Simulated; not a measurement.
**BH4NO···H2: density, localisation and related maps**

Input file:

```
crystal:
  periodic: [false, false, false]
  atoms:
    - { symbol: B, position_ang: [0.0, 0.0, 0.0] }
    - { symbol: O, position_ang: [0.0, 0.0, 1.76] }
    - { symbol: H, position_ang: [-0.9095, -0.2814, 2.0971] }
    - { symbol: "N", position_ang: [1.3423, 0.0, -0.775] }
    - { symbol: H, position_ang: [1.8089, -0.9179, -1.0268] }
    - { symbol: H, position_ang: [1.7937, 0.9179, -1.0532] }
    - { symbol: H, position_ang: [-1.0305, 0.0, -0.595] }
    - { symbol: H, position_ang: [0.0668, 1.4124, 0.4698] }
    - { symbol: H, position_ang: [0.0544, 1.1498, 1.3187] }
basis:
  gaussian: { orbitals: def2-SVP }
hamiltonian:
  xc: pbe
relax:
  f_tol: 0.15
  max_steps: 25
  restrain:
    - { distance: [0, 7], at: 2.39, k: 30.0 }
    - { distance: [8, 1], at: 2.21, k: 30.0 }
    - { distance: [0, 1], at: 1.41, k: 30.0 }
    - { distance: [8, 7], at: 0.66, k: 30.0 }
output:
  orbitals: {}
```

Launched as:

```sh
dft run input.yaml --threads 1 --pin off --max-ram 2048MiB --backend cpu --events-out ev --progress --plain --runs-dir out
```

The fields are those of the run's last geometry, not of the input's.

Not at a stationary point (largest force 1.9 eV/Å).

Computed with an electronic-structure code, RKS PBE/def2-SVP.

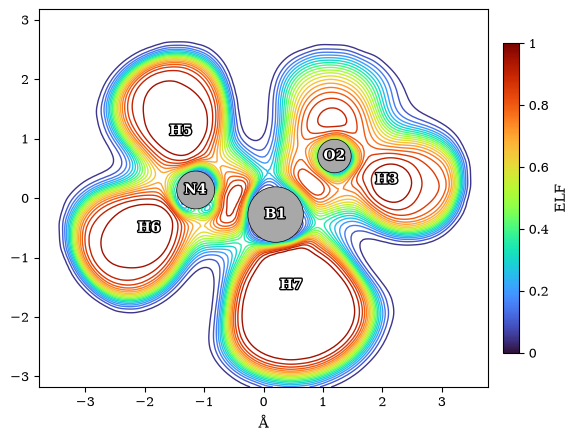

Figure 1. Electron localisation function on the plane of atoms B1, N4 and H5. Grey discs cover the atomic cores.

**What do the fields say about this system?**

- Atoms in the plane: B, O, H and N.
- B–O (1.40 Å): the ELF peaks at about 0.90 between the atoms, as expected for a shared but strongly polarised pair.
- B–N (1.41 Å): the ELF peaks at about 0.95 between the atoms: a polar covalent bond.
- O–H (0.97 Å): the ELF climbs to about 1 towards the hydrogen, as it does in any bond to H: an ordinary covalent bond to hydrogen.
- N–H (1.02 Å): the ELF climbs to about 1 towards the hydrogen; a covalent bond by its length.
- B–H (1.22 Å): the ELF climbs to about 1 towards the hydrogen; an ordinary covalent bond to hydrogen.
- The ELF also peaks beside O2, away from the bonds: lone-pair regions.

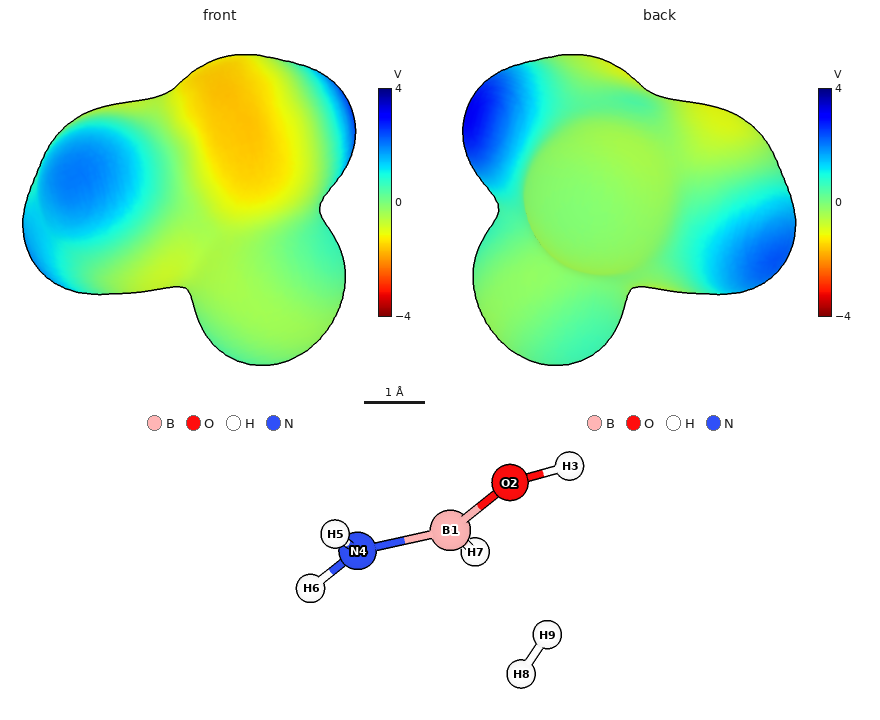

Figure 2. The molecular electrostatic potential painted on the density surface at 0.004 e/bohr³, seen from the front and from behind; the colour scale runs from red (negative) to blue (positive). The bare structure is drawn below in the same view.

**Where is the surface potential most negative and most positive?**

The most negative region (about −1.6 V) lies over O2, the most positive (about +2.9 V) over H3. O2 is a likely acceptor of a hydrogen bond.

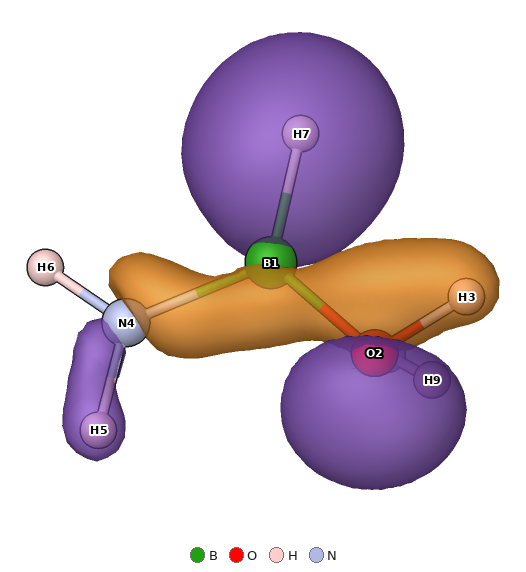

Figure 3. The HOMO−1 at ±0.15 Å⁻³ᐟ² (orange and purple are the two phases), seen from one side.

**Where does this orbital lie, and at what energy?**

By Hirshfeld shares it lies mainly on O2 (about 40 %), H7 (about 25 %) and B1 (about 20 %). Its energy is −7.22 eV.

Run time: the PBE/def2-SVP relaxation behind this (9 atoms in its input) took 17 s (wall time) on one thread of Arm Neoverse V2, with a peak memory of 0.13 GiB. The host was shared, and the program was a development build.
